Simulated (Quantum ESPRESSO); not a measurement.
# 2H-WSe2 on 2H-MoSe2, AA' stacking, stepped through the field along the normal, part 3 of 4

What law, if any, do the results for 2H-WSe2 on 2H-MoSe2, AA' stacking follow against the field along the normal?

Quantum ESPRESSO 7.5; plane-wave DFT, PBE, GBRV ultrasoft pseudopotentials.

So far. Step 2 (Relaxing cell and ions of the reference):  The last row is no step: it is a fresh SCF in the final cell with a new plane-wave basis, +2 meV from the row before.

## (5) Band structure, 0 V/Å

Bands along a path place the edges.

Input file m0.bands.in:

```
&control
  prefix = 'm0.bands'
  outdir = './out'
  pseudo_dir = './pseudo'
  calculation = 'bands'
  tefield = .true.
  dipfield = .true.
/
&system
  ibrav = 0
  nat = 6
  ntyp = 3
  ecutwfc = 40
  ecutrho = 200
  occupations = 'smearing'
  smearing = 'fd'
  degauss = 0.002
  edir = 3
  emaxpos = 0.97
  eopreg = 0.04
  eamp = 0.0
  nbnd = 32
/
&electrons
  conv_thr = 1e-07
  mixing_beta = 0.4
  electron_maxstep = 120
  mixing_mode = 'local-TF'
/
ATOMIC_SPECIES
  Se  78.9710  se_pbe_v1.uspp.F.UPF
  Mo  95.9500  mo_pbe_v1.uspp.F.UPF
  W   183.8400  w_pbe_v1.2.uspp.F.UPF
CELL_PARAMETERS angstrom
  3.28337072300000 0.00000000000000 0.00000000000000
  -1.64168536100000 2.84348245600000 0.00000000000000
  0.00000000000000 0.00000000000000 27.47141160700000
ATOMIC_POSITIONS crystal
  Se  0.333333333300 0.666666666700 0.319957533600
  Mo  0.000000000000 0.000000000000 0.380873024700
  Se  0.333333333300 0.666666666700 0.441780568100
  Se  0.000000000000 0.000000000000 0.553935896100
  W   0.333333333300 0.666666666700 0.615320774700
  Se  0.000000000000 0.000000000000 0.676704818000
K_POINTS crystal_b
4
  0.0000000000 0.0000000000 0.0000000000 10
  0.5000000000 0.0000000000 0.0000000000 10
  0.3333333333 0.3333333333 0.0000000000 10
  0.0000000000 0.0000000000 0.0000000000 1
```

Command:

```bash
> cp -r out/m0.scf.save out/m0.bands.save
> cp out/m0.scf.xml out/m0.bands.xml
> OMP_NUM_THREADS=1 mpirun -n 4 pw.x -nk 4 -in m0.bands.in > m0.bands.out
```

The log of the run:

```text
[banner, memory and clock lines left out]
Program PWSCF v.7.5 starts

          URL

     Presently no symmetry can be used with electric field

     Atomic positions and unit cell read from directory:
     ./out/m0.bands.save/

     G-vector sticks info

     bravais-lattice index     =            0
     lattice parameter (alat)  =       6.2047  a.u.
     unit-cell volume          =    1730.8046 (a.u.)^3
     number of atoms/cell      =            6
     number of atomic types    =            3
     number of electrons       =        52.00
     number of Kohn-Sham states=           32
     kinetic-energy cutoff     =      40.0000  Ry
     charge density cutoff     =     200.0000  Ry
     Exchange-correlation= SLA  PW   PBE  PBE
                           (   1   4   3   4   0   0   0)

     celldm(1)=   6.204671  celldm(2)=   0.000000  celldm(3)=   0.000000
     celldm(4)=   0.000000  celldm(5)=   0.000000  celldm(6)=   0.000000

     crystal axes: (cart. coord. in units of alat)
               a(1) = (   1.000000   0.000000   0.000000 )
               a(2) = (  -0.500000   0.866025   0.000000 )
               a(3) = (   0.000000   0.000000   8.366832 )

     reciprocal axes: (cart. coord. in units 2 pi/alat)
               b(1) = (  1.000000  0.577350 -0.000000 )
               b(2) = (  0.000000  1.154701  0.000000 )
               b(3) = (  0.000000 -0.000000  0.119520 )

     PseudoPot. # 1 for Se read from file:
     ./pseudo/se_pbe_v1.uspp.F.UPF
     Pseudo is Ultrasoft + core correction, Zval =  6.0
     Generated by new atomic code, or converted to UPF format
     Using radial grid of  877 points,  6 beta functions with:
                l(1) =   0
                l(2) =   0
                l(3) =   1
                l(4) =   1
                l(5) =   2
                l(6) =   2
     Q(r) pseudized with  8 coefficients,  rinner =    1.300   1.300   1.300
                                                       1.300   1.300

     PseudoPot. # 2 for Mo read from file:
     ./pseudo/mo_pbe_v1.uspp.F.UPF
     Pseudo is Ultrasoft + core correction, Zval = 14.0
     Generated by new atomic code, or converted to UPF format
     Using radial grid of  889 points,  6 beta functions with:
                l(1) =   0
                l(2) =   0
                l(3) =   1
                l(4) =   1
                l(5) =   2
                l(6) =   2
     Q(r) pseudized with  6 coefficients,  rinner =    1.000   1.000   1.000
                                                       1.000   1.000

     PseudoPot. # 3 for W  read from file:
     ./pseudo/w_pbe_v1.2.uspp.F.UPF
     Pseudo is Ultrasoft + core correction, Zval = 14.0
     Generated by new atomic code, or converted to UPF format
     Using radial grid of  923 points,  8 beta functions with:
                l(1) =   0
                l(2) =   0
                l(3) =   0
                l(4) =   1
                l(5) =   1
                l(6) =   2
                l(7) =   2
                l(8) =   3
     Q(r) pseudized with  6 coefficients,  rinner =    1.350   1.350   1.350
                                                       1.350   1.350   1.350
                                                       1.350

     atomic species   valence    mass     pseudopotential
     Se                6.00    78.97100     Se( 1.00)
     Mo               14.00    95.95000     Mo( 1.00)
     W                14.00   183.84000     W ( 1.00)

     No symmetry found

   Cartesian axes

     site n.     atom                  positions (alat units)
         1        Se     tau(   1) = (   0.0000000   0.5773503   2.6770310  )
         2        Mo     tau(   2) = (   0.0000000   0.0000000   3.1867007  )
         3        Se     tau(   3) = (   0.0000000   0.5773503   3.6963038  )
         4        Se     tau(   4) = (   0.0000000   0.0000000   4.6346886  )
         5        W      tau(   5) = (   0.0000000   0.5773503   5.1482856  )
         6        Se     tau(   6) = (   0.0000000   0.0000000   5.6618756  )

     number of k points=    31  Fermi-Dirac smearing, width (Ry)=  0.0020
                       cart. coord. in units 2pi/alat
        k(    1) = (   0.0000000   0.0000000   0.0000000), wk =   0.0645161
        k(    2) = (   0.0500000   0.0288675   0.0000000), wk =   0.0645161
        k(    3) = (   0.1000000   0.0577350   0.0000000), wk =   0.0645161
        k(    4) = (   0.1500000   0.0866025   0.0000000), wk =   0.0645161
        k(    5) = (   0.2000000   0.1154701   0.0000000), wk =   0.0645161
        k(    6) = (   0.2500000   0.1443376   0.0000000), wk =   0.0645161
        k(    7) = (   0.3000000   0.1732051   0.0000000), wk =   0.0645161
        k(    8) = (   0.3500000   0.2020726   0.0000000), wk =   0.0645161
        k(    9) = (   0.4000000   0.2309401   0.0000000), wk =   0.0645161
        k(   10) = (   0.4500000   0.2598076   0.0000000), wk =   0.0645161
        k(   11) = (   0.5000000   0.2886751   0.0000000), wk =   0.0645161
        k(   12) = (   0.4833333   0.3175426   0.0000000), wk =   0.0645161
        k(   13) = (   0.4666667   0.3464102   0.0000000), wk =   0.0645161
        k(   14) = (   0.4500000   0.3752777   0.0000000), wk =   0.0645161
        k(   15) = (   0.4333333   0.4041452   0.0000000), wk =   0.0645161
        k(   16) = (   0.4166667   0.4330127   0.0000000), wk =   0.0645161
        k(   17) = (   0.4000000   0.4618802   0.0000000), wk =   0.0645161
        k(   18) = (   0.3833333   0.4907477   0.0000000), wk =   0.0645161
        k(   19) = (   0.3666667   0.5196152   0.0000000), wk =   0.0645161
        k(   20) = (   0.3500000   0.5484828   0.0000000), wk =   0.0645161
        k(   21) = (   0.3333333   0.5773503   0.0000000), wk =   0.0645161
        k(   22) = (   0.3000000   0.5196152   0.0000000), wk =   0.0645161
        k(   23) = (   0.2666667   0.4618802   0.0000000), wk =   0.0645161
        k(   24) = (   0.2333333   0.4041452   0.0000000), wk =   0.0645161
        k(   25) = (   0.2000000   0.3464102   0.0000000), wk =   0.0645161
        k(   26) = (   0.1666667   0.2886751   0.0000000), wk =   0.0645161
        k(   27) = (   0.1333333   0.2309401   0.0000000), wk =   0.0645161
        k(   28) = (   0.1000000   0.1732051   0.0000000), wk =   0.0645161
        k(   29) = (   0.0666667   0.1154701   0.0000000), wk =   0.0645161
        k(   30) = (   0.0333333   0.0577350   0.0000000), wk =   0.0645161
        k(   31) = (   0.0000000   0.0000000   0.0000000), wk =   0.0645161

     Dense  grid:    82373 G-vectors     FFT dimensions: (  27,  27, 240)

     Smooth grid:    59273 G-vectors     FFT dimensions: (  25,  25, 216)

     The potential is recalculated from file :
[...]
k = 0.4500 0.2598 0.0000 (  7388 PWs)   bands (ev):

   -71.7019 -58.6530 -36.0460 -35.9107 -35.8715 -32.9037 -32.7809 -32.7028
   -10.5554 -10.3845 -10.2868 -10.1771  -3.9827  -3.5049  -2.8385  -2.6566
    -1.9832  -1.5864  -0.6157  -0.5587   0.0549   0.2435   1.2222   1.3708
     1.3952   1.5427   4.1168   4.4436   4.7958   5.0406   5.5370   6.1635

          k = 0.5000 0.2887 0.0000 (  7388 PWs)   bands (ev):

   -71.7016 -58.6524 -36.0518 -35.9097 -35.8727 -32.9101 -32.7795 -32.7043
   -10.4830 -10.3256 -10.2518 -10.1499  -4.0819  -3.5916  -2.9092  -2.7316
    -1.9774  -1.5930  -0.6467  -0.5889   0.0537   0.2099   1.2944   1.4130
     1.4183   1.5748   4.1193   4.5088   4.8266   5.1629   5.5629   6.1734

          k = 0.4833 0.3175 0.0000 (  7412 PWs)   bands (ev):

   -71.7016 -58.6523 -36.0510 -35.9096 -35.8746 -32.9092 -32.7793 -32.7062
   -10.4769 -10.3204 -10.2478 -10.1464  -4.0657  -3.5764  -2.9077  -2.7344
    -1.9723  -1.5893  -0.6603  -0.6182   0.0543   0.2220   1.0976   1.2517
     1.5482   1.6727   4.1243   4.5147   4.8192   5.1744   5.5869   6.0944

          k = 0.4667 0.3464 0.0000 (  7412 PWs)   bands (ev):

   -71.7015 -58.6521 -36.0486 -35.9092 -35.8795 -32.9065 -32.7788 -32.7117
   -10.4588 -10.3052 -10.2360 -10.1359  -4.0172  -3.5308  -2.9045  -2.7431
    -1.9578  -1.5790  -0.7094  -0.6823   0.0538   0.2492   0.7839   0.9745
     1.6650   1.7806   4.1333   4.5357   4.7976   5.2042   5.6487   5.9048

          k = 0.4500 0.3753 0.0000 (  7420 PWs)   bands (ev):

   -71.7014 -58.6518 -36.0446 -35.9086 -35.8873 -32.9020 -32.7781 -32.7205
   -10.4299 -10.2811 -10.2172 -10.1192  -3.9376  -3.4560  -2.9031  -2.7579
    -1.9356  -1.5644  -0.8073  -0.7340   0.0467   0.2710   0.4189   0.6406
     1.7434   1.8630   4.1307   4.5787   4.7601   5.2441   5.5984   5.8061

          k = 0.4333 0.4041 0.0000 (  7402 PWs)   bands (ev):

   -71.7012 -58.6514 -36.0392 -35.9078 -35.8974 -32.8959 -32.7772 -32.7322
   -10.3918 -10.2496 -10.1928 -10.0976  -3.8287  -3.3538  -2.9088  -2.7785
    -1.9083  -1.5489  -0.9101  -0.7842  -0.0232   0.0654   0.2440   0.3167
     1.8013   1.9317   4.1035   4.6280   4.7199   5.2586   5.3925   5.8705

          k = 0.4167 0.4330 0.0000 (  7388 PWs)   bands (ev):

   -71.7010 -58.6509 -36.0325 -35.9096 -35.9070 -32.8883 -32.7762 -32.7461
   -10.3473 -10.2133 -10.1643 -10.0727  -3.6935  -3.2269  -2.9272  -2.8033
    -1.8790  -1.5373  -0.9963  -0.8373  -0.3974  -0.1378   0.0355   0.2844
     1.8548   1.9987   4.0492   4.5704   4.7779   5.0779   5.4100   5.7250

          k = 0.4000 0.4619 0.0000 (  7370 PWs)   bands (ev):

   -71.7008 -58.6505 -36.0245 -35.9230 -35.9061 -32.8793 -32.7751 -32.7616
   -10.2996 -10.1751 -10.1342 -10.0466  -3.5365  -3.0827  -2.9563  -2.8316
    -1.8508  -1.5371  -1.0589  -0.9518  -0.7085  -0.5062   0.0021   0.2493
     1.9135   2.0726   3.9732   4.4491   4.8350   4.9301   5.4998   5.5474

          k = 0.3833 0.4907 0.0000 (  7356 PWs)   bands (ev):

   -71.7006 -58.6500 -36.0157 -35.9370 -35.9053 -32.8693 -32.7778 -32.7740
   -10.2528 -10.1386 -10.1052 -10.0217  -3.3651  -3.0201  -2.9006  -2.8596
    -1.8314  -1.5718  -1.2139  -1.1217  -0.8482  -0.7736  -0.0262   0.1945
     1.9800   2.1564   3.8851   4.3084   4.7039   5.0181   5.4064   5.6077

          k = 0.3667 0.5196 0.0000 (  7370 PWs)   bands (ev):

   -71.7005 -58.6496 -36.0062 -35.9511 -35.9047 -32.8588 -32.7935 -32.7732
   -10.2119 -10.1076 -10.0806 -10.0005  -3.1946  -3.0566  -2.8997  -2.7256
    -1.8591  -1.6922  -1.3877  -1.2736  -0.9599  -0.8181  -0.0446   0.1260
     2.0481   2.2442   3.7988   4.1708   4.5972   5.1194   5.3121   5.7121

          k = 0.3500 0.5485 0.0000 (  7386 PWs)   bands (ev):

   -71.7004 -58.6494 -35.9972 -35.9633 -35.9044 -32.8490 -32.8067 -32.7726
   -10.1827 -10.0860 -10.0640  -9.9858  -3.0990  -3.0422  -2.9266  -2.5669
    -2.0032  -1.8002  -1.4652  -1.3876  -0.9574  -0.8419  -0.0417   0.0543
     2.1033   2.3175   3.7325   4.0649   4.5368   5.1957   5.2598   5.7926

          k = 0.3333 0.5774 0.0000 (  7398 PWs)   bands (ev):

   -71.7003 -58.6493 -35.9926 -35.9692 -35.9043 -32.8443 -32.8127 -32.7724
   -10.1716 -10.0779 -10.0580  -9.9803  -3.1078  -2.9875  -2.9387  -2.4880
    -2.0938  -1.8551  -1.4871  -1.4098  -0.9414  -0.8570  -0.0157   0.0007
     2.1257   2.3480   3.7068   4.0238   4.5184   5.2322   5.2375   5.8241

          k = 0.3000 0.5196 0.0000 (  7384 PWs)   bands (ev):

   -71.7005 -58.6497 -36.0031 -35.9532 -35.9050 -32.8553 -32.7957 -32.7734
   -10.2261 -10.1176 -10.0866 -10.0053  -3.1348  -3.0376  -2.8781  -2.6827
    -1.8417  -1.6414  -1.5113  -1.3013  -1.0080  -0.8165  -0.0253   0.1506
     2.0294   2.2213   3.8053   4.1750   4.5713   5.0875   5.2899   5.6924

          k = 0.2667 0.4619 0.0000 (  7356 PWs)   bands (ev):

   -71.7012 -58.6512 -36.0097 -35.9290 -35.9075 -32.8624 -32.7768 -32.7687
   -10.3997 -10.2520 -10.1810 -10.0814  -3.2368  -2.8755  -2.7926  -2.6732
    -1.7267  -1.5196  -1.2370  -1.1031  -0.9496  -0.7758   0.1554   0.3866
     1.8197   1.9639   3.9523   4.3830   4.6811   4.7953   5.3093   5.4403

          k = 0.2333 0.4041 0.0000 (  7378 PWs)   bands (ev):

   -71.7023 -58.6538 -36.0037 -35.9123 -35.9050 -32.8552 -32.7828 -32.7416
   -10.6812 -10.4868 -10.3331 -10.2048  -3.1414  -2.8269  -2.4453  -2.3229
    -1.8761  -1.5285  -1.2190  -0.8803  -0.6056  -0.4198   0.4561   0.6453
     1.6335   1.7512   3.8496   4.3861   4.5140   4.7642   5.1326   5.3963

          k = 0.2000 0.3464 0.0000 (  7402 PWs)   bands (ev):

   -71.7038 -58.6574 -35.9844 -35.9189 -35.8828 -32.8330 -32.7911 -32.7162
   -11.0338 -10.7941 -10.5224 -10.3637  -2.8980  -2.6537  -2.1533  -1.9557
    -1.7960  -1.5750  -1.2024  -0.8134  -0.0887   0.0434   0.7680   0.8906
     1.5071   1.6266   3.6431   4.1710   4.4281   4.6751   4.9848   5.3094

          k = 0.1667 0.2887 0.0000 (  7408 PWs)   bands (ev):

   -71.7056 -58.6617 -35.9539 -35.9267 -35.8633 -32.8009 -32.7984 -32.6939
   -11.4113 -11.1314 -10.7255 -10.5387  -2.8909  -2.3760  -2.1762  -1.6689
    -1.4372  -1.2235  -0.9480  -0.6361   0.3391   0.4250   0.9874   1.1273
     1.4176   1.5414   3.6239   4.0989   4.3868   4.5339   4.8378   5.1735

          k = 0.1333 0.2309 0.0000 (  7390 PWs)   bands (ev):

   -71.7075 -58.6663 -35.9350 -35.9169 -35.8467 -32.8114 -32.7564 -32.6753
   -11.7718 -11.4584 -10.9205 -10.7098  -3.2052  -2.5037  -1.6984  -1.3439
    -1.1758  -0.7046  -0.3868  -0.2568   0.5222   0.5490   1.0906   1.3151
     1.4618   1.5888   3.8182   4.2074   4.4470   4.5114   4.7873   5.0398

          k = 0.1000 0.1732 0.0000 (  7381 PWs)   bands (ev):

   -71.7093 -58.6706 -35.9429 -35.8790 -35.8338 -32.8213 -32.7133 -32.6607
   -12.0827 -11.7430 -11.0894 -10.8598  -3.5534  -2.7785  -1.0997  -0.9445
    -0.8628  -0.2892   0.2171   0.2853   0.4090   0.4236   1.1222   1.3922
     1.6041   1.8786   4.1611   4.3639   4.6079   4.7103   4.9228   4.9953

          k = 0.0667 0.1155 0.0000 (  7401 PWs)   bands (ev):

   -71.7108 -58.6741 -35.9493 -35.8466 -35.8246 -32.8294 -32.6761 -32.6504
   -12.3206 -11.9618 -11.2190 -10.9758  -3.8401  -3.0273  -0.7011  -0.5335
    -0.4133   0.1152   0.2201   0.2358   0.6863   0.7799   1.1251   1.3639
     1.6825   2.1825   4.6144   4.6330   4.8684   4.9746   5.0345   5.2151

          k = 0.0333 0.0577 0.0000 (  7423 PWs)   bands (ev):

   -71.7118 -58.6764 -35.9535 -35.8250 -35.8191 -32.8347 -32.6510 -32.6441
   -12.4695 -12.0992 -11.3001 -11.0489  -4.0254  -3.1938  -0.5196  -0.1139
    -0.0792   0.0872   0.0983   0.5071   0.9542   1.0824   1.1162   1.2433
     1.6943   2.3609   4.9175   5.0830   5.1199   5.1935   5.2119   5.2675

          k = 0.0000 0.0000 0.0000 (  7401 PWs)   bands (ev):

   -71.7122 -58.6772 -35.9548 -35.8171 -35.8171 -32.8365 -32.6421 -32.6421
   -12.5202 -12.1460 -11.3277 -11.0738  -4.0892  -3.2520  -0.4512   0.0397
     0.0397   0.0495   0.0495   0.7502   1.0382   1.0382   1.1778   1.1778
     1.6896   2.4117   5.0589   5.0589   5.2644   5.2644   5.3467   5.3467

     XML data file, pseudopotentials, collected wavefunctions

                                        0.00s GPU  (     688 calls)
[key lines of the parts left out:]
Dipole field          0.0000 Ry au,
```

Wall time 62 s (4 MPI ranks of Arm Neoverse V1, shared host); peak memory 0.45 GiB.

Band numbers count within the set of bands kept for display. The electronic bands at the labelled points (eV, zero at the highest filled level of the SCF mesh; v1 is the highest filled band, c1 the lowest empty one):

```csv
point,v4,v3,v2,v1,c1,c2,c3,c4
Γ,-1.23,-1.23,-0.72,0.00,2.65,2.65,2.85,2.85
M,-1.12,-1.00,-0.99,-0.84,1.71,2.10,2.41,2.75
K,-2.43,-2.41,-0.29,-0.06,1.30,1.61,2.11,2.82
Γ,-1.23,-1.23,-0.72,0.00,2.65,2.65,2.85,2.85
```

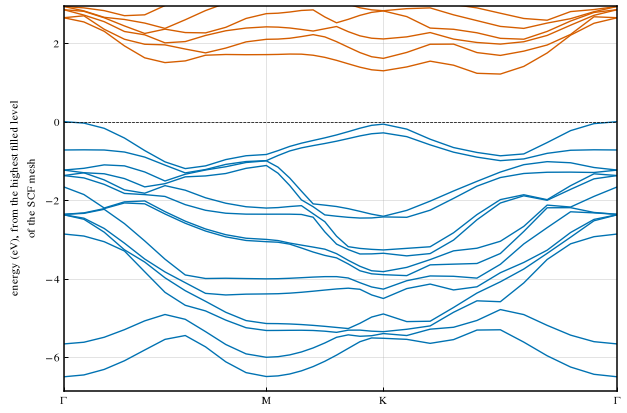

Electronic bands along the path; lines of filled and empty bands in two colours.

Along this path the valence top lies at Γ and the conduction bottom between K and Γ.

## (6) Self-consistent run, 0.05 V/Å

Input file m1.scf.in:

```
&control
  prefix = 'm1.scf'
  outdir = './out'
  pseudo_dir = './pseudo'
  calculation = 'scf'
  tprnfor = .true.
  tefield = .true.
  dipfield = .true.
/
&system
  ibrav = 0
  nat = 6
  ntyp = 3
  ecutwfc = 40
  ecutrho = 200
  occupations = 'smearing'
  smearing = 'fd'
  degauss = 0.002
  edir = 3
  emaxpos = 0.97
  eopreg = 0.04
  eamp = 0.00097235
  nbnd = 32
/
&electrons
  conv_thr = 1e-09
  mixing_beta = 0.4
  electron_maxstep = 120
  mixing_mode = 'plain'
  startingpot = 'file'
/
ATOMIC_SPECIES
  Se  78.9710  se_pbe_v1.uspp.F.UPF
  Mo  95.9500  mo_pbe_v1.uspp.F.UPF
  W   183.8400  w_pbe_v1.2.uspp.F.UPF
CELL_PARAMETERS angstrom
  3.28337072300000 0.00000000000000 0.00000000000000
  -1.64168536100000 2.84348245600000 0.00000000000000
  0.00000000000000 0.00000000000000 27.47141160700000
ATOMIC_POSITIONS crystal
  Se  0.333333333300 0.666666666700 0.319957533600
  Mo  0.000000000000 0.000000000000 0.380873024700
  Se  0.333333333300 0.666666666700 0.441780568100
  Se  0.000000000000 0.000000000000 0.553935896100
  W   0.333333333300 0.666666666700 0.615320774700
  Se  0.000000000000 0.000000000000 0.676704818000
K_POINTS automatic
  12 12 1 0 0 0
```

Command:

```bash
> cp -r out/m0.scf.save out/m1.scf.save
> OMP_NUM_THREADS=1 mpirun -n 4 pw.x -nk 4 -in m1.scf.in > m1.scf.out
```

The log of the run:

```text
[banner, memory and clock lines left out]
Program PWSCF v.7.5 starts
[...]
number of electrons       =        52.00
     number of Kohn-Sham states=           32
     kinetic-energy cutoff     =      40.0000  Ry
     charge density cutoff     =     200.0000  Ry
[...]
number of k points=    74  Fermi-Dirac smearing, width (Ry)=  0.0020
[...]
Dense  grid:    82373 G-vectors     FFT dimensions: (  27,  27, 240)
[...]
The initial density is read from file :
[...]
negative rho (up, down):  6.857E-02 0.000E+00
[...]
Starting wfcs are   42 randomized atomic wfcs
[...]
negative rho (up, down):  6.863E-02 0.000E+00
[...]
estimated scf accuracy    <       0.00650093 Ry
[...]
negative rho (up, down):  6.863E-02 0.000E+00
[...]
estimated scf accuracy    <       0.10219293 Ry
[...]
negative rho (up, down):  6.863E-02 0.000E+00
[...]
estimated scf accuracy    <       0.00007031 Ry
[...]
negative rho (up, down):  6.862E-02 0.000E+00
[...]
estimated scf accuracy    <       0.00002961 Ry
[...]
negative rho (up, down):  6.861E-02 0.000E+00
[...]
estimated scf accuracy    <       0.00000442 Ry
[...]
negative rho (up, down):  6.859E-02 0.000E+00
[...]
estimated scf accuracy    <       0.00000132 Ry
[...]
negative rho (up, down):  6.859E-02 0.000E+00
[...]
estimated scf accuracy    <       0.00000030 Ry
[...]
negative rho (up, down):  6.858E-02 0.000E+00
[...]
estimated scf accuracy    <       0.00000018 Ry
[...]
negative rho (up, down):  6.857E-02 0.000E+00
[...]
estimated scf accuracy    <          3.9E-09 Ry
[...]
negative rho (up, down):  6.857E-02 0.000E+00
[...]
estimated scf accuracy    <          7.0E-09 Ry
[...]
negative rho (up, down):  6.857E-02 0.000E+00
[...]
Computed dipole along edir(3) :
        Dipole                0.0596 Ry au,          0.1515 Debye
        Dipole field          0.0004 Ry au,
        E field amplitude [Ha a.u.]:  9.7235E-04
        Potential amp.        0.0538 Ry
        Total length         49.8369 bohr
[...]
the Fermi energy is     2.9898 ev
!    total energy              =    -473.15378900 Ry
     estimated scf accuracy    <          7.5E-10 Ry
     smearing contrib. (-TS)   =      -0.00000000 Ry
     internal energy E=F+TS    =    -473.15378900 Ry
[...]
one-electron contribution =   -2960.79796206 Ry
     hartree contribution      =    1486.60215660 Ry
     xc contribution           =    -179.59990703 Ry
     ewald contribution        =    1180.64201361 Ry
     electric field correction =      -0.00009011 Ry
     convergence has been achieved in  11 iterations
     negative rho (up, down):  6.857E-02 0.000E+00
[...]
Total force =     0.007743     Total SCF correction =     0.000183
[...]
```

The job ended after 2.5 min (4 MPI ranks; peak memory 1.1 GiB).

This step gave:

| Item | Value |
| --- | --- |
| free energy | -6437.5853 eV |
| Fermi energy | 2.990 eV |
| dipole along the normal | 0.03154 e·Å |
| valence top, on the run's zero | 2.421 eV |
| conduction bottom, on the run's zero | 3.622 eV |
| gap by band count | 1.200 eV |

[end of part 3 of 4]

[Logs are printed without paths, hosts, clocks, repeated set-up lines and the standing remarks that a program may print on its own settings, such as how far it seeks lower states.]

[Hosts, paths, dates, database ids (printed as entryN), source tags and the programs' standing remarks are cut or masked in the printed files.]

[Maps of the electrostatic potential energy from the unnamed code leave out the sawtooth potential of an applied field or a dipole correction, so their vacuum need not be flat; planar profiles and work functions include it.]
